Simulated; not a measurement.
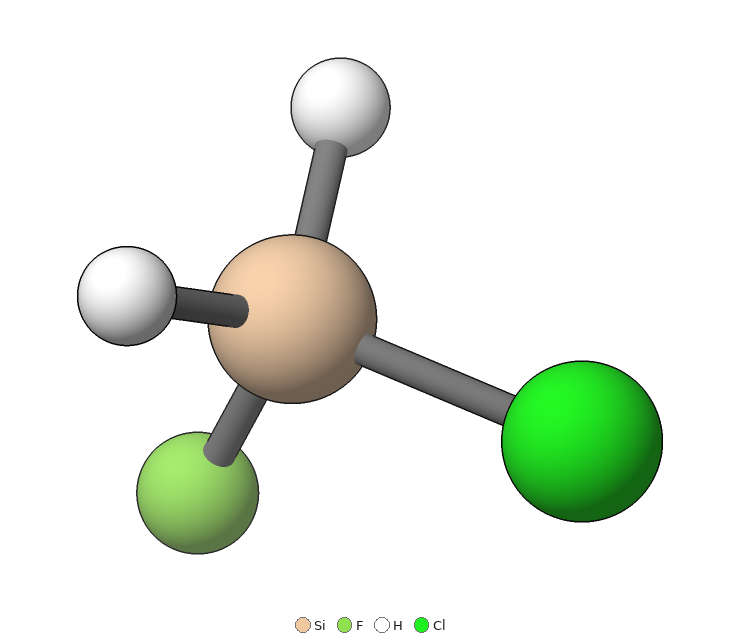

A ball-and-stick model of a molecule.

Question: Count the atoms of each element.

Answer: ClFH2Si, 5 atoms: 1 chlorine, 1 fluorine, 2 hydrogen and 1 silicon.

Question: Give the symmetry (Schoenflies symbol).

Answer: Cs.

Question: How many bonds of each kind are drawn?

Answer: 2 Si–H, 1 F–Si, 1 Cl–Si. Sticks follow a distance rule.

Question: How many sets of symmetry-equivalent atoms are there?

Answer: 4: 1 Si, 1 F, 2 H, 1 Cl.

The parts below concern this one geometry. Atoms keep their numbers from picture to picture. Computed geometry: PBE0-D4/def2-TZVP optimisation.

## Geometry

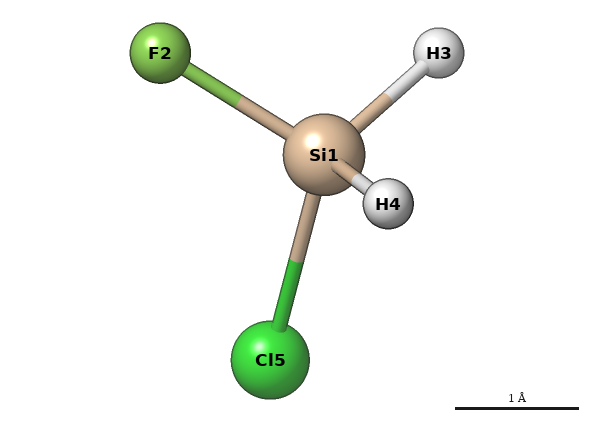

List the bonds and their lengths.

```
   bond  length (Å)
 Si1–F2       1.589
 Si1–H3       1.475
 Si1–H4       1.475
Si1–Cl5       2.036
```

## Vibrations

Harmonic vibrations computed with RKS PBE0-D4/def2-TZVP at a stationary point of the same level.

Question: List the wavenumbers.

Answer: 9 modes: 248, 566, 640, 728, 884, 924, 966, 2274, 2287 cm⁻¹.

## Dipole moment

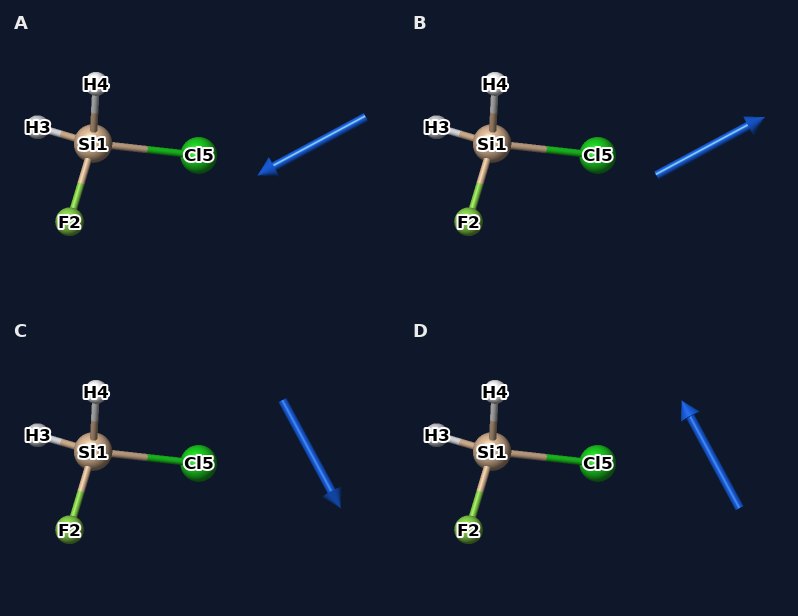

The same molecule four times, each with an arrow. Method: RKS PBE0-D4/def2-TZVP.

Question: Which arrow points along the dipole moment, from the negative to the positive end?

Answer: D. The dipole moment is 1.32 D; it points from the side of F2, Cl5 to the side of H3, H4 (the outermost atoms at the two ends).

## Charges

The questions are on Mulliken charges. Method: RKS PBE0-D4/def2-TZVP.

Question: Which atom carries the highest charge (most positive or least negative)?

Answer: Si1 (0.55 e).

Question: And the lowest?

Answer: F2 (−0.29 e).

List the Mulliken charges.

```csv
atom,value (e)
Si1,0.55
F2,−0.29
H3,−0.02
H4,−0.02
Cl5,−0.22
```

Mulliken values depend strongly on the basis set and can even reverse the polarity of a bond.

Wall-clock times with 5 atoms in the input: PBE0-D4/def2-TZVP relaxation, 6 s; PBE0-D4/def2-TZVP vibrational analysis, 34 s. They ran on 3 threads of Intel Xeon at 2.3 GHz. Launch command: `dft run in.yaml --threads 3 --pin off --events-out ev --progress --plain --max-ram 6092MiB`. The times give a sense of scale, and aren't a controlled comparison. The hosts were shared, so the times are rough. The program was a development build.
